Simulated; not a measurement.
# LaP: crystal structure

LaP in the hexagonal space group P6₃/mmc, a = 5.021 Å and c = 5.951 Å. Cell and atoms were relaxed with PBEsol.

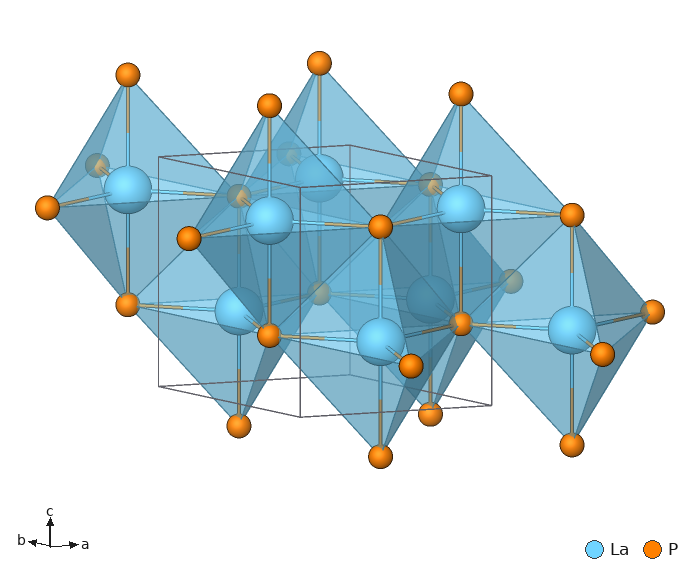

The La atoms sit inside the shaded polyhedra. The frame is the conventional cell. Atoms beyond the cell are drawn where they complete the neighbours of those inside.

Around each La lie five P, at the corners of a trigonal bipyramid, 2.90–2.98 Å away. The LaP₅ trigonal bipyramids share edges and corners with one another. Each P is bound to five La. The bonds link all atoms into one three-dimensional net.

With 2 formula units in a cell of 129.9 Å³ the density is 4.34 g/cm³. This arrangement was built for the calculation; it isn't taken from a measured crystal.

The run (cell relaxation, PBEsol, LaP, 4 atoms, k-mesh 9×9×6, cutoff 420 eV) took 62 s on 2 threads of AMD EPYC 7R43 (Zen 3), shared host.
